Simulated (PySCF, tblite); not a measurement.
# C6H10O: Lewis adducts

What do calculations give for the Lewis adducts of C6H10O (`C=C(C)C(=O)CC`)?

Computed with tblite 0.8.0 and PySCF 2.14.0 and routines of our own; the level stands in each step. Atoms count from 0.

## (1) The starting structure

17 atoms, charge 0, multiplicity 1; geometry from: start built from the parent or by distance geometry.

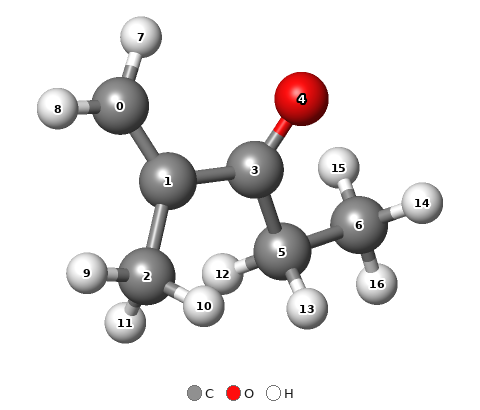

The starting geometry (carbon grey, oxygen red, hydrogen white).

## (2) Relaxing the molecule with GFN2-xTB

What the job is given:

```
{"job": {"kind": "relax", "xc": "GFN2-xTB", "basis": "xTB"}, "charge": 0, "multiplicity": 1}
C     -1.911000     1.527900    -0.313100
C     -1.237900     0.448700     0.008300
C     -1.828800    -0.911200     0.245000
C      0.246500     0.611700     0.233100
O      0.698900     1.650200     0.701900
C      1.123100    -0.590200    -0.100700
C      2.610000    -0.219600    -0.105100
H     -1.433900     2.510600    -0.423000
H     -2.991300     1.490300    -0.464800
H     -2.949000    -0.860400     0.200700
H     -1.583400    -1.304800     1.218900
H     -1.521000    -1.616500    -0.524900
H      0.846900    -0.953400    -1.069600
H      0.966000    -1.383300     0.633600
H      2.924700     0.135100     0.894800
H      2.809500     0.577700    -0.790600
H      3.216600    -1.088700    -0.364300
```

Command:

```console
$ OMP_NUM_THREADS=1 python redox_run.py task.json out
```

The driver reads the jobs from task.json and runs them one after another.

What it wrote:

```text
step      E/eV     max force
  0    -597.76952    1.507
  1    -597.82726    1.526
  2    -597.85536    0.398
  3    -597.86140    0.411
  4    -597.86739    0.198
  5    -597.87109    0.131
  6    -597.87240    0.109
  7    -597.87431    0.105
  8    -597.87532    0.082
  9    -597.87629    0.079
 10    -597.87720    0.086
 11    -597.87824    0.085
 12    -597.87908    0.079
 13    -597.87963    0.058
 14    -597.88002    0.049
 15    -597.88039    0.047
 16    -597.88069    0.048
 17    -597.88090    0.037
 18    -597.88107    0.036
 19    -597.88128    0.045
 20    -597.88155    0.054
 21    -597.88186    0.050
 22    -597.88217    0.048
 23    -597.88245    0.049
 24    -597.88274    0.041
 25    -597.88303    0.051
 26    -597.88335    0.062
 27    -597.88373    0.066
 28    -597.88418    0.060
 29    -597.88465    0.057
 30    -597.88510    0.063
 31    -597.88558    0.062
 32    -597.88618    0.078
 33    -597.88682    0.074
 34    -597.88731    0.044
 35    -597.88760    0.042
 36    -597.88784    0.039
 37    -597.88812    0.050
 38    -597.88844    0.045
 39    -597.88875    0.039
 40    -597.88907    0.051
 41    -597.88945    0.054
 42    -597.88994    0.068
 43    -597.89048    0.059
 44    -597.89091    0.039
 45    -597.89124    0.040
 46    -597.89151    0.038
 47    -597.89175    0.036
 48    -597.89196    0.035
 49    -597.89216    0.067
 50    -597.89239    0.047
 51    -597.89268    0.039
 52    -597.89306    0.038
 53    -597.89328    0.045
 54    -597.89362    0.050
 55    -597.89393    0.047
 56    -597.89425    0.046
 57    -597.89450    0.043
 58    -597.89477    0.042
 59    -597.89510    0.048
 60    -597.89549    0.042
 61    -597.89577    0.052
 62    -597.89584    0.099
 63    -597.89599    0.024
 64    -597.89604    0.018
 65    -597.89612    0.030
 66    -597.89617    0.019
 67    -597.89622    0.015
 68    -597.89625    0.013
 69    -597.89629    0.011
 70    -597.89633    0.016
 71    -597.89636    0.012
 72    -597.89638    0.011
 73    -597.89640    0.012
 74    -597.89643    0.017
 75    -597.89647    0.020
 76    -597.89650    0.016
 77    -597.89652    0.014
 78    -597.89654    0.013
 79    -597.89656    0.023
 80    -597.89659    0.026
 81    -597.89662    0.023
 82    -597.89666    0.014
 83    -597.89671    0.017
 84    -597.89677    0.034
 85    -597.89685    0.043
 86    -597.89693    0.039
 87    -597.89702    0.021
 88    -597.89711    0.019
 89    -597.89719    0.039
 90    -597.89728    0.051
 91    -597.89737    0.051
 92    -597.89746    0.037
 93    -597.89753    0.022
 94    -597.89758    0.015
 95    -597.89762    0.017
 96    -597.89764    0.015
 97    -597.89768    0.013
 98    -597.89771    0.010
```

Relaxation path: (not every step is listed)

| step | energy from step 0 (eV) | largest force (eV/Å) |
| --- | --- | --- |
| 0 | 0.0000 | 1.5069 |
| 1 | -0.0577 | 1.5262 |
| 2 | -0.0858 | 0.3979 |
| 3 | -0.0919 | 0.4108 |
| 4 | -0.0979 | 0.1980 |
| 5 | -0.1016 | 0.1305 |
| 6 | -0.1029 | 0.1093 |
| 7 | -0.1048 | 0.1051 |
| 8 | -0.1058 | 0.0825 |
| 16 | -0.1112 | 0.0476 |
| 24 | -0.1132 | 0.0412 |
| 32 | -0.1167 | 0.0783 |
| 40 | -0.1195 | 0.0512 |
| 48 | -0.1224 | 0.0347 |
| 56 | -0.1247 | 0.0461 |
| 64 | -0.1265 | 0.0177 |
| 72 | -0.1269 | 0.0114 |
| 80 | -0.1271 | 0.0264 |
| 88 | -0.1276 | 0.0190 |
| 93 | -0.1280 | 0.0224 |
| 94 | -0.1281 | 0.0150 |
| 95 | -0.1281 | 0.0166 |
| 96 | -0.1281 | 0.0149 |
| 97 | -0.1282 | 0.0128 |
| 98 | -0.1282 | 0.0099 |

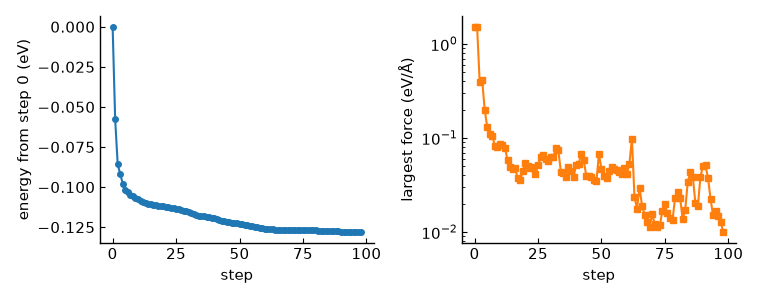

Energy and largest force along the relaxation.

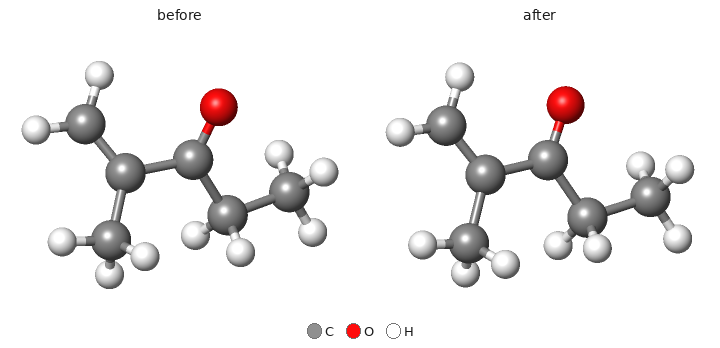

Before and after, at one scale.

Distances of close pairs at the start and the end, largest changes first:

| bond | before (Å) | after (Å) | change (Å) |
| --- | --- | --- | --- |
| C2–H9 | 1.122 | 1.087 | -0.035 |
| C5–H12 | 1.071 | 1.093 | +0.022 |
| C0–H7 | 1.098 | 1.077 | -0.021 |
| C0–C1 | 1.312 | 1.332 | +0.020 |
| C6–H14 | 1.107 | 1.087 | -0.020 |
| C1–C3 | 1.510 | 1.493 | -0.017 |
| C6–H15 | 1.070 | 1.087 | +0.017 |
| C3–O4 | 1.226 | 1.210 | -0.016 |

The next job starts from the end point, and lists it.

## (3) Harmonic vibrations with GFN2-xTB

What the job is given:

```
{"job": {"kind": "ir", "xc": "GFN2-xTB", "basis": "xTB"}, "charge": 0, "multiplicity": 1}
C     -1.987352     1.549655    -0.086634
C     -1.214476     0.469471     0.009268
C     -1.781994    -0.913608     0.099915
C      0.265647     0.666478     0.017661
O      0.756064     1.771867     0.068673
C      1.115443    -0.585444    -0.051775
C      2.603069    -0.264672    -0.007817
H     -1.545292     2.529985    -0.150405
H     -3.062685     1.491447    -0.107115
H     -2.868219    -0.870614     0.108768
H     -1.450387    -1.409656     1.010705
H     -1.468173    -1.520451    -0.747900
H      0.868342    -1.113812    -0.976144
H      0.845241    -1.238615     0.780618
H      2.847085     0.249659     0.918095
H      2.871496     0.388468    -0.833983
H      3.192194    -1.176098    -0.071750
```

What it wrote:

```text
mode    cm-1     km/mol
  1      27.7      3.73
  2      67.5      0.02
  3     174.2      0.06
  4     188.7      0.82
  5     198.4      0.79
  6     302.0      6.32
  7     335.9      0.12
  8     369.9      1.14
  9     453.0      2.24
 10     552.9      3.15
 11     574.5      4.19
 12     683.9      1.56
 13     775.8      5.66
 14     829.5     21.90
 15     923.5     25.95
 16     938.8      1.35
 17    1020.8     53.20
 18    1024.4     14.13
 19    1034.9      1.58
 20    1047.7      0.66
 21    1063.3     44.82
 22    1121.3     32.02
 23    1230.1      0.18
 24    1268.1     20.69
 25    1319.3     48.55
 26    1382.5      5.17
 27    1407.3      3.40
 28    1410.7      9.95
 29    1439.1      6.75
 30    1483.0      6.42
 31    1484.9      6.79
 32    1488.4      3.81
 33    1499.4      3.75
 34    1662.9     92.62
 35    1732.4    169.98
 36    2958.7     19.67
 37    2976.7     15.33
 38    3011.8     25.05
 39    3023.2     20.65
 40    3039.8     44.19
 41    3046.5     23.76
 42    3048.5     27.68
 43    3054.9     17.72
 44    3100.8     14.15
 45    3133.4     19.15
ZPE 376.291  H(298)-E 401.510  G(298)-E 290.590 kJ/mol  S 372.03 J/(mol K)
```

Which atoms move in the most intense modes:

| cm⁻¹ | km/mol | atoms |
| --- | --- | --- |
| 1021 | 53.2 | H9 21 %, C2 15 %, H11 13 %, H10 11 % |
| 1063 | 44.8 | C3 30 %, C5 15 %, H12 12 %, H13 11 % |
| 1121 | 32.0 | C5 32 %, C6 23 %, C3 11 % |
| 1319 | 48.5 | C5 31 %, H13 21 %, H12 19 %, C3 10 % |
| 1663 | 92.6 | C1 48 %, C0 35 % |
| 1732 | 170.0 | C3 55 %, O4 33 % |
| 3040 | 44.2 | H16 93 % |
| 3048 | 27.7 | H14 54 %, H15 37 % |

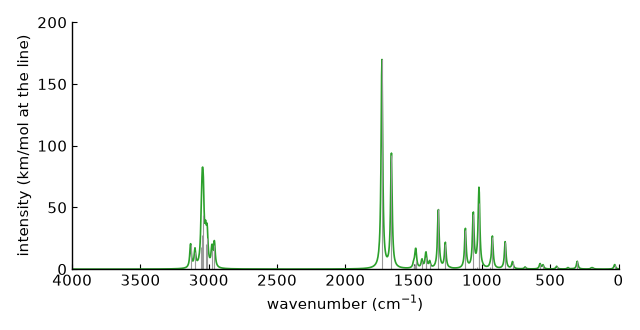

The infrared spectrum from these modes, unscaled. Lines are broadened to a width of 14 cm⁻¹ (Lorentzian).

## (4) Relaxing the molecule at PBE0-D3(BJ)/ma-def2-SVP

Settings changed since step 3:

```diff
@@ -1,2 +1,2 @@
-{"job": {"kind": "ir", "xc": "GFN2-xTB", "basis": "xTB"}, "charge": 0, "multiplicity": 1}
+{"job": {"xc": "PBE0", "basis": "ma-def2-SVP", "d3": "d3bj", "grid": 1, "kind": "geom"}, "charge": 0, "multiplicity": 1}
 C     -1.987352     1.549655    -0.086634
```

What it wrote:

```text
step   0  E = -309.29078895  max force = 0.014721
step   1  E = -309.29270250  max force = 0.002804
step   2  E = -309.29273664  max force = 0.000160
step   3  E = -309.29274497  max force = 0.000379
optimisation converged
```

Run time: 51 s. Hardware: 1 thread of Intel Xeon Platinum 8488C, shared host; peak memory 0.7 GiB.

Relaxation path:

| step | energy from step 0 (eV) | largest force component (eV/Å) |
| --- | --- | --- |
| 0 | 0.0000 | 0.7570 |
| 1 | -0.0521 | 0.1442 |
| 2 | -0.0530 | 0.0082 |
| 3 | -0.0532 | 0.0195 |

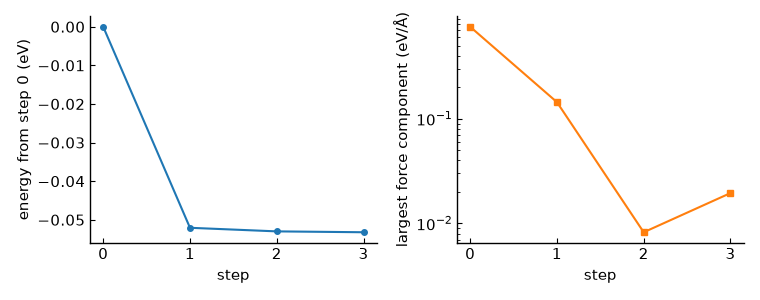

Energy and largest force along the relaxation.

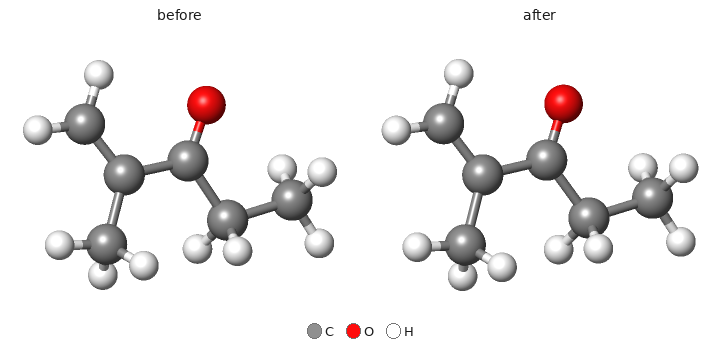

Before and after, at one scale.

Distances of close pairs at the start and the end, largest changes first:

| bond | before (Å) | after (Å) | change (Å) |
| --- | --- | --- | --- |
| C0–H8 | 1.077 | 1.093 | +0.016 |
| C0–H7 | 1.077 | 1.093 | +0.016 |
| C1–C3 | 1.493 | 1.508 | +0.015 |
| C2–H10 | 1.089 | 1.102 | +0.013 |
| C2–H11 | 1.089 | 1.101 | +0.013 |
| C6–H14 | 1.087 | 1.099 | +0.012 |
| C6–H16 | 1.087 | 1.100 | +0.012 |
| C6–H15 | 1.087 | 1.099 | +0.012 |

The end geometry stands in the next job.

| at the end point | value |
| --- | --- |
| point group (found at 0.08 Å tolerance) | C1 |
| rotational constants (GHz, main isotopes) | 4.635, 1.841, 1.351 |
| dipole moment (D) | 3.05 |

## (5) Single point (C6H10O): wB97X-D3(BJ)/ma-def2-SVP

Geometry: PBE0-D3(BJ)/ma-def2-SVP.

What the job is given:

```
{"job": {"kind": "sp", "xc": "wB97X", "basis": "ma-def2-SVP", "d3": "d3bj", "grid": 2}, "charge": 0, "multiplicity": 1}
C     -2.014082     1.547453    -0.066113
C     -1.236086     0.457359    -0.000314
C     -1.790228    -0.935642     0.069417
C      0.256796     0.671476    -0.002158
O      0.732887     1.786757     0.006655
C      1.142101    -0.555290    -0.025826
C      2.623774    -0.238652    -0.000762
H     -1.557178     2.538943    -0.114835
H     -3.104440     1.473615    -0.072494
H     -2.888469    -0.919558     0.054519
H     -1.475459    -1.454177     0.989160
H     -1.452250    -1.555445    -0.776041
H      0.873779    -1.141594    -0.923042
H      0.854959    -1.202040     0.821517
H      2.894769     0.310284     0.912411
H      2.906184     0.396992    -0.851806
H      3.220849    -1.161088    -0.041143
```

What it wrote:

```text
coarse grid: 13808 points
cycle   1  E = -309.6025732095  dE =  1.021e+00  |g| = 7.909e-01  |ddm| = 5.541e+00
cycle   2  E = -309.4866684440  dE =  1.159e-01  |g| = 1.181e+00  |ddm| = 4.625e+00
cycle   3  E = -309.7435481143  dE = -2.569e-01  |g| = 4.662e-02  |ddm| = 3.271e+00
cycle   4  E = -309.7443168593  dE = -7.687e-04  |g| = 2.694e-02  |ddm| = 2.727e-01
cycle   5  E = -309.7445265876  dE = -2.097e-04  |g| = 8.244e-03  |ddm| = 7.849e-02
cycle   6  E = -309.7445518056  dE = -2.522e-05  |g| = 3.001e-03  |ddm| = 4.080e-02
cycle   7  E = -309.7445558950  dE = -4.089e-06  |g| = 1.409e-03  |ddm| = 1.499e-02
final grid: 132176 points
cycle   8  E = -309.7918656339  dE = -2.293e-05  |g| = 6.214e-03  |ddm| = 7.524e-02
cycle   9  E = -309.7918618263  dE =  3.808e-06  |g| = 8.020e-03  |ddm| = 2.831e-02
cycle  10  E = -309.7918734807  dE = -1.165e-05  |g| = 5.758e-04  |ddm| = 1.357e-02
cycle  11  E = -309.7918735534  dE = -7.271e-08  |g| = 2.027e-04  |ddm| = 1.487e-03
cycle  12  E = -309.7918735661  dE = -1.267e-08  |g| = 6.712e-05  |ddm| = 8.041e-04
cycle  13  E = -309.7918735673  dE = -1.260e-09  |g| = 1.427e-05  |ddm| = 1.702e-04
converged SCF energy = -309.7918735673
```

Wall time 13 s (1 thread of Intel Xeon Platinum 8488C, shared host); peak memory 0.9 GiB.

## (6) Geometry optimisation with GFN2-xTB

This step treats C₆H₁₁O−, `CCC([O-])=C(C)C`.

What the job is given:

```
{"job": {"kind": "relax", "xc": "GFN2-xTB", "basis": "xTB"}, "charge": -1, "multiplicity": 1}
C     -1.997800     1.541300    -0.071400
C     -1.246800     0.466000    -0.023300
C     -1.772800    -0.943300     0.072600
C      0.254300     0.686100    -0.022800
O      0.729700     1.782900     0.018000
C      1.131100    -0.557000    -0.034600
C      2.624200    -0.232800    -0.011800
H     -1.545700     2.548000    -0.109800
H     -3.095400     1.466800    -0.073700
H     -2.897800    -0.922200     0.059800
H     -1.482400    -1.458100     0.982300
H     -1.460700    -1.562200    -0.776200
H      0.862600    -1.139200    -0.906400
H      0.862400    -1.204000     0.812600
H      2.887300     0.327200     0.912900
H      2.899800     0.398900    -0.830800
H      3.222100    -1.154900    -0.038100
H     -1.973000     1.421300     1.026000
```

What it wrote:

```text
step      E/eV     max force
  0    -613.90995   16.057
  1    -615.67059    6.698
  2    -616.36306    2.631
  3    -616.76323    2.475
  4    -616.99341    1.360
  5    -617.14174    0.925
  6    -617.19638    0.695
  7    -617.22521    0.615
  8    -617.24811    0.409
  9    -617.26823    0.374
 10    -617.28263    0.276
 11    -617.29386    0.313
 12    -617.30164    0.292
 13    -617.30918    0.243
 14    -617.31753    0.228
 15    -617.32669    0.269
 16    -617.33526    0.250
 17    -617.34173    0.211
 18    -617.34594    0.161
 19    -617.34882    0.117
 20    -617.35085    0.102
 21    -617.35217    0.081
 22    -617.35307    0.069
 23    -617.35392    0.072
 24    -617.35494    0.077
 25    -617.35606    0.074
 26    -617.35705    0.073
 27    -617.35784    0.068
 28    -617.35853    0.062
 29    -617.35934    0.074
 30    -617.36036    0.093
 31    -617.36167    0.100
 32    -617.36322    0.091
 33    -617.36490    0.097
 34    -617.36655    0.093
 35    -617.36814    0.096
 36    -617.36971    0.100
 37    -617.37114    0.098
 38    -617.37232    0.101
 39    -617.37326    0.081
 40    -617.37407    0.069
 41    -617.37494    0.092
 42    -617.37586    0.102
 43    -617.37660    0.092
 44    -617.37731    0.082
 45    -617.37794    0.056
 46    -617.37872    0.066
 47    -617.37918    0.074
 48    -617.37996    0.080
 49    -617.38050    0.072
 50    -617.38098    0.041
 51    -617.38130    0.048
 52    -617.38158    0.055
 53    -617.38192    0.058
 54    -617.38234    0.056
 55    -617.38269    0.045
 56    -617.38291    0.035
 57    -617.38306    0.034
 58    -617.38322    0.033
 59    -617.38349    0.047
 60    -617.38378    0.043
 61    -617.38409    0.045
 62    -617.38438    0.046
 63    -617.38465    0.030
 64    -617.38485    0.032
 65    -617.38498    0.034
 66    -617.38506    0.030
 67    -617.38511    0.028
 68    -617.38516    0.016
 69    -617.38520    0.022
 70    -617.38524    0.024
 71    -617.38526    0.014
 72    -617.38527    0.006
```

Step by step: (not every step is listed)

| step | energy from step 0 (eV) | largest force (eV/Å) |
| --- | --- | --- |
| 0 | 0.0000 | 16.0568 |
| 1 | -1.7606 | 6.6981 |
| 2 | -2.4531 | 2.6306 |
| 3 | -2.8533 | 2.4752 |
| 4 | -3.0835 | 1.3604 |
| 5 | -3.2318 | 0.9248 |
| 6 | -3.2864 | 0.6947 |
| 7 | -3.3153 | 0.6152 |
| 8 | -3.3382 | 0.4093 |
| 13 | -3.3992 | 0.2430 |
| 18 | -3.4360 | 0.1615 |
| 23 | -3.4440 | 0.0719 |
| 28 | -3.4486 | 0.0624 |
| 33 | -3.4550 | 0.0972 |
| 38 | -3.4624 | 0.1010 |
| 43 | -3.4667 | 0.0921 |
| 48 | -3.4700 | 0.0797 |
| 53 | -3.4720 | 0.0578 |
| 58 | -3.4733 | 0.0328 |
| 63 | -3.4747 | 0.0304 |
| 67 | -3.4752 | 0.0276 |
| 68 | -3.4752 | 0.0164 |
| 69 | -3.4753 | 0.0220 |
| 70 | -3.4753 | 0.0243 |
| 71 | -3.4753 | 0.0136 |
| 72 | -3.4753 | 0.0062 |

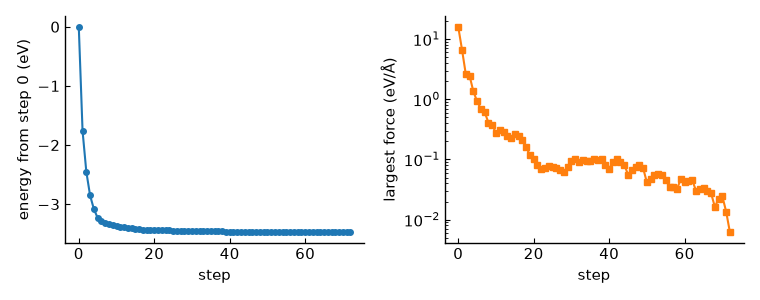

Energy and largest force along the relaxation.

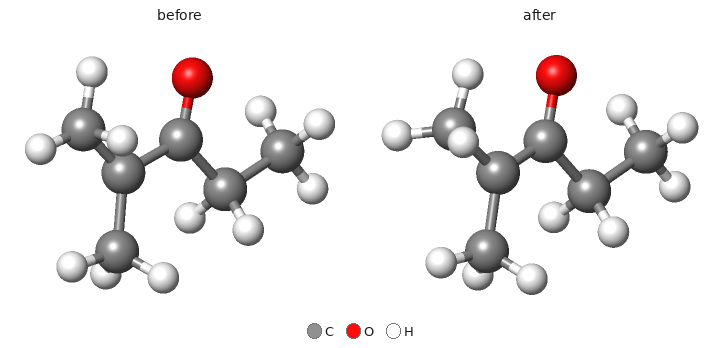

Before and after, at one scale.

Distances of close pairs at the start and the end, largest changes first:

| bond | before (Å) | after (Å) | change (Å) |
| --- | --- | --- | --- |
| C0–C1 | 1.312 | 1.505 | +0.192 |
| C1–C3 | 1.517 | 1.367 | -0.150 |
| C3–O4 | 1.196 | 1.269 | +0.073 |
| C3–C5 | 1.521 | 1.557 | +0.036 |
| C2–H9 | 1.125 | 1.092 | -0.033 |
| C6–H14 | 1.113 | 1.088 | -0.025 |
| C6–H15 | 1.070 | 1.087 | +0.017 |
| C0–H7 | 1.104 | 1.088 | -0.016 |

The end geometry stands in the next job.

## (7) Infrared spectrum with GFN2-xTB

What the job is given:

```
{"job": {"kind": "ir", "xc": "GFN2-xTB", "basis": "xTB"}, "charge": -1, "multiplicity": 1}
C     -2.067611     1.581203     0.184929
C     -1.110051     0.424120     0.093128
C     -1.725591    -0.949347     0.160976
C      0.232559     0.654958    -0.019720
O      0.795754     1.790659    -0.085311
C      1.136707    -0.611546    -0.083364
C      2.615214    -0.253586    -0.052556
H     -1.487737     2.500001     0.131575
H     -2.803423     1.585591    -0.633275
H     -2.813046    -0.870133     0.094517
H     -1.495579    -1.479545     1.098243
H     -1.392859    -1.601279    -0.656056
H      0.913106    -1.163893    -1.004342
H      0.899206    -1.270471     0.758728
H      2.853266     0.250561     0.881703
H      2.839056     0.436736    -0.862432
H      3.247228    -1.141679    -0.148796
H     -2.635295     1.582425     1.127383
```

What it wrote:

```text
mode    cm-1     km/mol
  1      16.3      1.33
  2      90.3      0.31
  3     123.1      2.65
  4     167.9      2.90
  5     178.0      0.10
  6     190.9      2.71
  7     251.1      4.16
  8     288.2     13.75
  9     332.6      1.87
 10     462.7      2.59
 11     528.9     14.01
 12     563.9      3.00
 13     748.6      7.39
 14     818.6     15.68
 15     918.8     20.32
 16     980.5     10.17
 17    1013.9      0.66
 18    1024.6      9.01
 19    1035.1      1.91
 20    1058.0     61.20
 21    1066.8      2.43
 22    1110.4     28.28
 23    1247.8     16.00
 24    1257.0      4.28
 25    1294.5     23.94
 26    1359.0     88.81
 27    1383.8     32.52
 28    1396.6     13.74
 29    1407.1     64.81
 30    1492.0      2.08
 31    1493.3      3.19
 32    1502.8      0.31
 33    1514.2      1.86
 34    1517.6      2.65
 35    1522.0     38.09
 36    1533.9      3.43
 37    1680.5    426.43
 38    2809.2     22.90
 39    2813.6    304.76
 40    2859.0    230.89
 41    2886.9     47.63
 42    2889.1    164.81
 43    2918.9     69.28
 44    2935.0    201.23
 45    2964.5    119.89
 46    3023.3     61.45
 47    3026.3     32.23
 48    3036.0     35.19
ZPE 399.152  H(298)-E 426.450  G(298)-E 310.339 kJ/mol  S 389.44 J/(mol K)
```

Which atoms move in the most intense modes:

| cm⁻¹ | km/mol | atoms |
| --- | --- | --- |
| 1359 | 88.8 | C3 22 %, C1 21 %, O4 18 % |
| 1680 | 426.4 | C3 56 %, C1 29 % |
| 2814 | 304.8 | H10 51 %, H8 21 %, H17 15 % |
| 2859 | 230.9 | H17 50 %, H8 45 % |
| 2889 | 164.8 | H11 43 %, H12 30 %, H13 15 % |
| 2919 | 69.3 | H13 67 %, H12 15 %, H16 11 % |
| 2935 | 201.2 | H16 82 % |
| 2964 | 119.9 | H9 92 % |

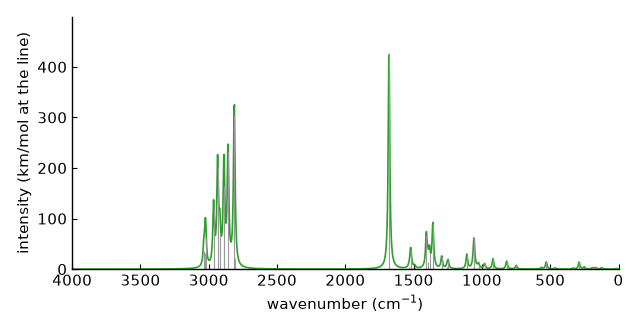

The infrared spectrum from these modes, unscaled. Lines are broadened to a width of 14 cm⁻¹ (Lorentzian).

(Continued in part 2 of 4.)
